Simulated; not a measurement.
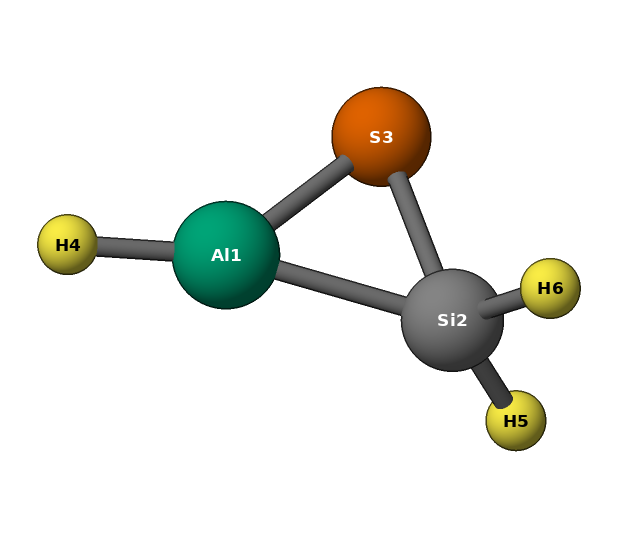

The questions are on Mulliken charges. The computed structure is the end point of a PBE0-D4/def2-TZVP optimisation. No frequency run is at hand to confirm it as a minimum. Properties computed with RKS PBE0-D4/def2-TZVP.

Give the Mulliken charges atom by atom.

| atom | value (e) |
| --- | --- |
| Al1 | 0.31 |
| Si2 | 0.04 |
| S3 | −0.29 |
| H4 | −0.05 |
| H5 | −0.01 |
| H6 | −0.01 |

Mulliken values depend strongly on the basis set and can even reverse the polarity of a bond.

Timing: the PBE0-D4/def2-TZVP relaxation behind this (6 atoms in its input) needed 24 s (wall time) on 2 threads of Arm Neoverse V1. The host was shared, so the time is rough. The program was a development build.
